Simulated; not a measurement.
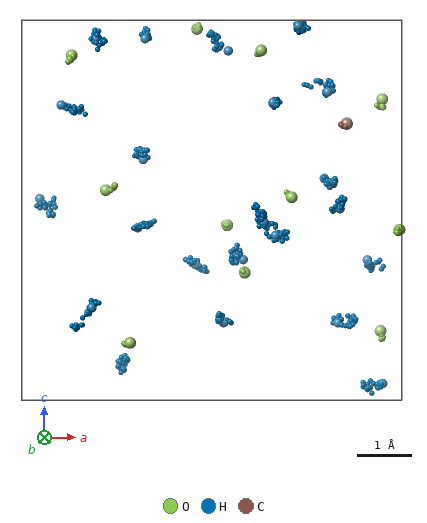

Molecular dynamics of a periodic cell with 10 H2O + 1 H2CO at 0.967 g/cm³, 100 fs long. It starts from the last geometry of an earlier run, with fresh velocities. Dots mark each atom's position at evenly spaced times, in the colour of its element; spheres stand at the starting positions. Seen along the b axis in the simulation cell.

Method: DFT PBE, scalar-relativistic, plane waves, PAW. Run with plane-wave cutoff 420 eV; k-point mesh 1 × 1 × 1; Fermi-Dirac smearing 0.05 eV; Langevin thermostat (NVT); set temperature 400 K; time step 0.5 fs; friction 0.5 per fs.

Input file:
```yaml
crystal:
  lattice:
    - [7.120367, 0.0, 0.0]
    - [0.0, 7.120367, 0.0]
    - [0.0, 0.0, 7.120367]
  atoms:
    - { symbol: O, position: [0.46164252, 0.54018708, 0.97690074] }
    - { symbol: H, position: [0.54388402, 0.43433243, 0.91924858] }
    - { symbol: H, position: [0.32488857, 0.47902904, 0.95147226] }
    - { symbol: O, position: [0.71077084, 0.23461903, 0.53375697] }
    - { symbol: H, position: [0.66823588, 0.32054555, 0.43363981] }
    - { symbol: H, position: [0.83794863, 0.1890254, 0.50412897] }
    - { symbol: O, position: [0.13178275, 0.31823373, 0.90765638] }
    - { symbol: H, position: [0.10402537, 0.29120955, 0.7768971] }
    - { symbol: H, position: [0.19330008, 0.19457325, 0.9493885] }
    - { symbol: O, position: [0.54132424, 0.90968321, 0.46044182] }
    - { symbol: H, position: [0.63818129, 1.0106462, 0.4686562] }
    - { symbol: H, position: [0.45828215, 0.95655178, 0.35675914] }
    - { symbol: O, position: [0.28578391, 1.00778657, 0.15105708] }
    - { symbol: H, position: [0.26132779, 0.88818177, 0.09976257] }
    - { symbol: H, position: [0.18483154, 1.02678277, 0.24356459] }
    - { symbol: O, position: [0.94438386, 0.72378976, 0.18257044] }
    - { symbol: H, position: [0.94996206, 0.72807501, 0.04404486] }
    - { symbol: H, position: [0.83240821, 0.6431179, 0.20382749] }
    - { symbol: O, position: [0.99440798, 1.0124217, 0.44880674] }
    - { symbol: H, position: [0.90983271, 0.93640749, 0.36928738] }
    - { symbol: H, position: [1.04806866, 0.91560243, 0.53047415] }
    - { symbol: O, position: [0.63052112, 0.18102268, 0.92066132] }
    - { symbol: H, position: [0.66130936, 0.19421536, 0.78328012] }
    - { symbol: H, position: [0.72804141, 0.10722421, 0.9850452] }
    - { symbol: O, position: [0.58740477, 0.54468049, 0.33515127] }
    - { symbol: H, position: [0.53175872, 0.5340817, 0.20415378] }
    - { symbol: H, position: [0.58311729, 0.67735254, 0.37004468] }
    - { symbol: O, position: [0.22125387, 0.51720377, 0.55279254] }
    - { symbol: H, position: [0.32013586, 0.56711273, 0.63367758] }
    - { symbol: H, position: [0.30564274, 0.48721753, 0.45409297] }
    - { symbol: O, position: [0.9489523, 0.74952418, 0.79206548] }
    - { symbol: C, position: [0.85553118, 0.62352276, 0.72773206] }
    - { symbol: H, position: [0.79633857, 0.62565519, 0.58401146] }
    - { symbol: H, position: [0.80524053, 0.49775177, 0.81101312] }
basis:
  ecutwfc: 420.0
kpoints:
  mp_grid: { grid: [1, 1, 1] }
hamiltonian:
  xc: pbe
scf:
  occupations: { method: fermi_dirac, width: 0.05 }
  lower_state_search: "off"
  max_iter: 90
md:
  timestep: 0.5
  n_steps: 200
  ensemble: nvt_langevin
  temperature: 400.0
  initial_velocities: maxwell_boltzmann
  seed: 432019
  friction: 0.5
```

Run as
```bash
dft run input.yaml --threads 1 --pin off --max-ram 3072MiB --backend cpu --events-out ev --progress --plain --runs-dir out
```

Question: How do the atoms move?

Answer: Root-mean-square distances from the starting positions over the second half, with the common drift of all atoms taken out: H 0.31 Å, O 0.13 Å, C 0.10 Å. The heavy atoms stay within a fraction of a molecule's size of their starting places; so short a run doesn't tell a liquid from a solid. Over the second half the temperature averages 402 K (spread ±58 K). The potential energy still changes at the end, so equilibrium isn't shown. The potential energy in the second half lies on average 8.3 meV per atom above the first frame. The friction is so strong that the slow modes are overdamped, and the motion no longer resembles free dynamics.

Limits of the set-up: the periodic images lie only 7.1 Å apart, so the values are limited by the cell's size.

Cost: 3.6 min on 1 thread of Intel(R) Xeon(R) 6975P-C (Granite Rapids) (shared host), peak memory 0.53 GiB.
